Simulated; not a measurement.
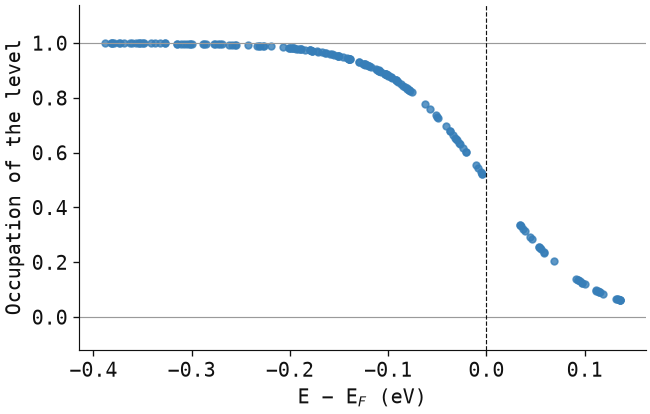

Occupations of the one-electron levels of the k mesh against their energy, from a run on ZrF₆, space group Fm-3m, 7 atoms in the cell, with the program.

> Name the smearing function and its width.

Fermi-Dirac smearing with a width of 0.05 eV. The occupations stay between 0 and 1 and have long exponential tails; the slope at the Fermi level is 1/(4 × width).

The run behind this (7 atoms in its input) took 2.1 min on one thread of Arm Neoverse V1. The host was shared, so the time is rough. The program was a development build.
